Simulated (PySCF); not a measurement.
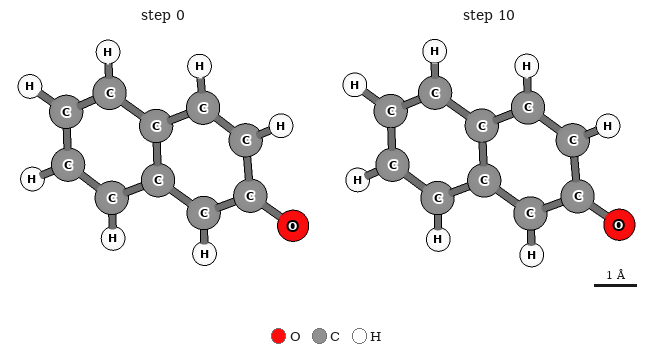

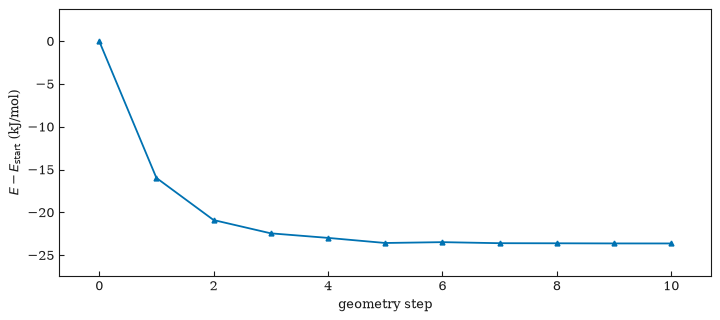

First and last geometry of a relaxation of C$_{10}$H$_{7}$O (charge −1), with the history of the run. A ball-and-stick model, seen at a tilt.

The start comes from GFN2-xTB. Its atoms were then displaced at random by about 0.01 Å.

Method: PBE0-D3(BJ)/def2-SVP geometry optimisation, gas phase (PySCF). 

### What do the curves and the structures tell?

It converged. The atom that moves furthest after the best rigid fit is an H atom (0.047 Å). By element the largest moves are H 0.047 Å, C 0.042 Å, O 0.027 Å. Some distances before and after: C–C 1.317 → 1.366 Å, C–O 1.289 → 1.248 Å, C–C 1.350 → 1.377 Å, C–C 1.452 → 1.426 Å. Bond angles that change, for instance: C–C–H 125.2° → 120.3°, C–C–H 114.6° → 118.1°. Over 10 geometry steps the energy falls by 23.6 kJ/mol.

| step | E − E(0), kJ/mol |
| --- | --- |
| 0 | 0.00 |
| 1 | -15.98 |
| 2 | -20.90 |
| 3 | -22.45 |
| 4 | -22.99 |
| 5 | -23.58 |
| 6 | -23.48 |
| 7 | -23.60 |
| 8 | -23.62 |
| 9 | -23.63 |
| 10 | -23.64 |

Limits of the set-up: the basis has no diffuse functions, which an anion needs.

Run time: the PBE0-D3(BJ)/def2-SVP geometry optimisation behind this (18 atoms in its input) needed 1.7 min of wall time on 2 threads of AMD EPYC 7R43, with a peak memory of 0.88 GiB. The host was shared with other jobs, which can slow a run.
